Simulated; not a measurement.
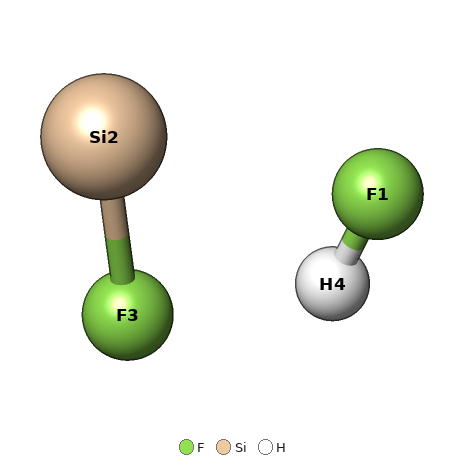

Numbered structure. Charge 0, doublet. Computed geometry: PBE-D4/def2-SVP optimisation. No frequency run is at hand to confirm it as a minimum.

List the bonds and their lengths.

```tsv
bond	length (Å)
F1–H4	0.965
Si2–F3	1.725
```

Timing: the calculation behind this (4 atoms in its input) needed 16 s of wall time on 2 threads of Arm Neoverse V1. The host was shared, and the program was a development build.
